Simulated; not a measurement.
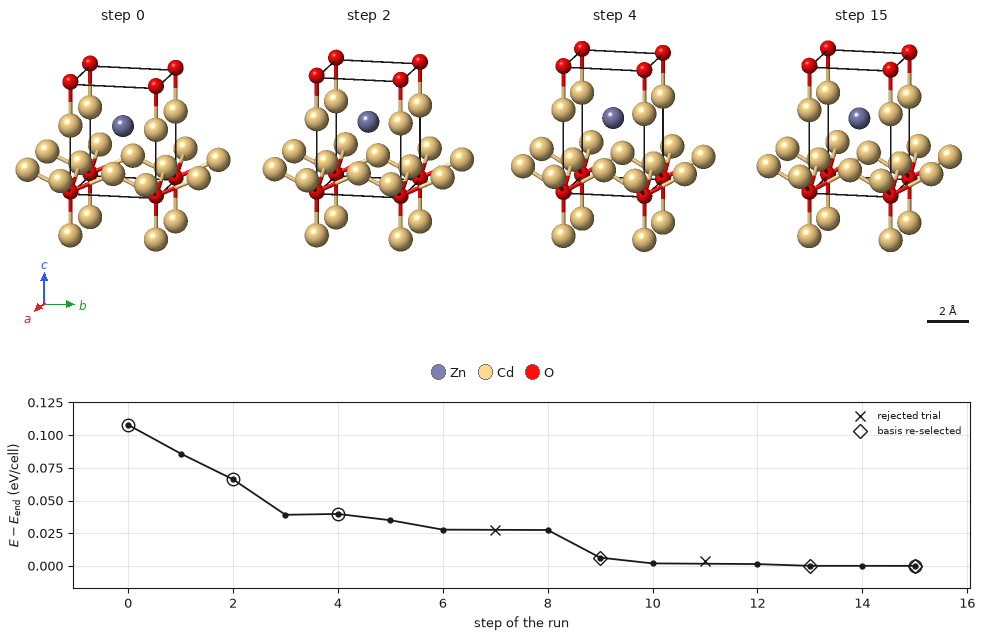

Frames of a relaxation of solid ZnCd₃O (a generated structure, set up in P4mm), marked on the history of the run. Style: ball-and-stick. Shown: the cell of the calculation, slightly off an axis.

The calculation used an electronic-structure code, DFT PBE, scalar-relativistic, plane waves, PAW. Set-up: plane-wave cutoff 420 eV; k-point mesh 10 × 10 × 8; occupations gaussian; smearing width 0.1 eV; no spin polarisation; cell and atoms relaxed; force threshold 0.01 eV/Å; at most 80 steps.

Describe the path.

The energy falls by 0.108 eV per cell of the calculation in 10 accepted moves (15 points after the start). The largest force component goes from 0.16 to 0.002 eV/Å. Pressure: 0.33 GPa at the start and 0.00 GPa at the end. The line search rejected the trial steps at points 7, 11 of the run, counted from 0. The SCF was repeated 3 times at an unchanged geometry on a basis and grid sized afresh for the cell, which shifted the energy by 21.1 meV per cell of the calculation at most. A Cd atom moves most relative to the cell: 0.22 Å along +c. By element the largest moves are Cd 0.22 Å, Zn 0.10 Å, O 0.07 Å. Cell: a = b 4.294 → 4.078 Å (−5.0 %), c 5.493 → 6.309 Å (+14.9 %). Volume +3.6 %. Near-neighbour distances that change, for instance: Cd–O 2.188 → 2.217 Å, Cd–O 2.364 → 2.358 Å. Bond angles that change, for instance: Cd–O–Cd 130.5° → 119.7°, O–Cd–O 130.5° → 119.7°, Cd–O–Cd 114.7° → 120.1°. The space group stays P4mm (No. 99). Energy changes below include the shifts from bases selected anew. From step 0 to 2: a Cd atom moves most (0.11 Å), volume +1.8 %, energy −41.7 meV per cell of the calculation. From step 2 to 4: a Cd atom moves most (0.11 Å), volume +0.8 %, energy −26.5 meV per cell of the calculation. From step 4 to 15: the Zn atom moves most (0.02 Å), volume +1.0 %, energy −39.7 meV per cell of the calculation.

```tsv
step	E − E(0), meV/atom	largest force component, eV/Å	pressure, GPa	volume, Å³/atom	note
0	0.00	0.1606	0.33	20.254	
1	-4.39	0.1121	-0.24	20.589	
2	-8.35	0.2237	-0.04	20.613	
3	-13.77	0.1024	0.05	20.623	
4	-13.64	0.1226	0.06	20.769	
5	-14.60	0.1111	-0.01	20.896	
6	-16.04	0.0254	-0.11	20.778	
7	-16.11	0.0246	0.21	20.691	rejected
8	-16.09	0.0048	0.00	20.754	
9	-20.32	0.0142	0.28	20.754	same geometry, new basis
10	-21.20	0.0029	0.12	20.884	
11	-20.83	0.0660	-0.40	21.148	rejected
12	-21.31	0.0035	0.01	20.970	
13	-21.58	0.0034	0.01	20.970	same geometry, new basis
14	-21.58	0.0020	0.00	20.982	
15	-21.59	0.0020	0.00	20.982	same geometry, new basis
```

Time and hardware: the PBE cell relaxation behind this (5 atoms in its input) took 13 min on one thread of Intel Xeon at 2.7 GHz, with a peak memory of 0.67 GiB. Launch command: `dft run input.yaml --threads 1 --pin off --max-ram 2560MiB --backend cpu --events-out ev --progress --plain --runs-dir out`. The host was shared, so the time is rough. The program was a development build.
